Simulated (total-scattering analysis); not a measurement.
# Liquid Mo: structure factor

Liquid Mo at 3580 K, in a periodic box of 600 atoms; classical molecular dynamics, SNAP potential (Zuo et al., J. Phys. Chem. A 124, 731 (2020)). The density is 9.28 g/cm³, the mean pressure 5.1 GPa. All curves are averages over 8.0 ps. How it was made: 600 atoms placed at random at 9.37 g/cm³, melted at 3910 K for 8 ps, cooled at 100 K/ps.

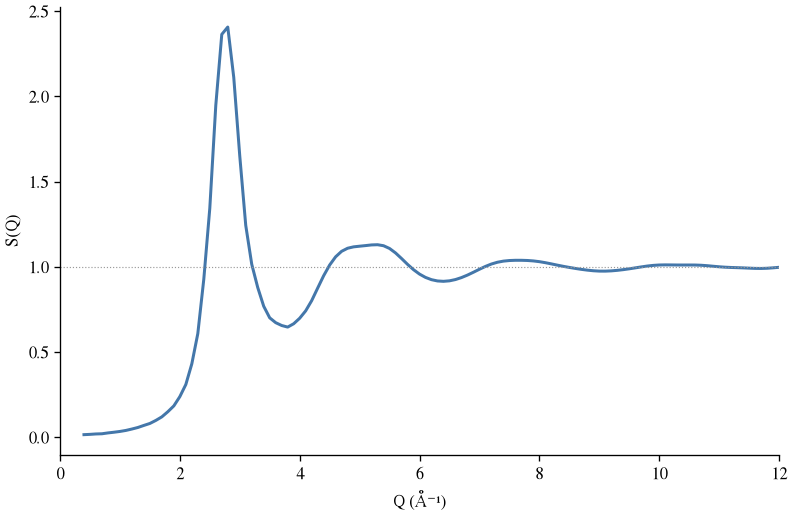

The highest peak, about 2.4, stands at 2.76 Å⁻¹. With a single element every pair has the same weight, so X-rays and neutrons give the same S(Q). The nearest neighbours lie 2.66 Å apart, so the product of peak position and distance is 7.3. Close-packed liquid metals have 7.3 to 7.8. Another peak follows at 5.3 Å⁻¹.

Values given without a source come from calculations.

The run (LAMMPS, dynamics of 13214 steps in all, Mo, 600 atoms) took 8.1 min on 1 thread of Arm Neoverse V1, shared host.
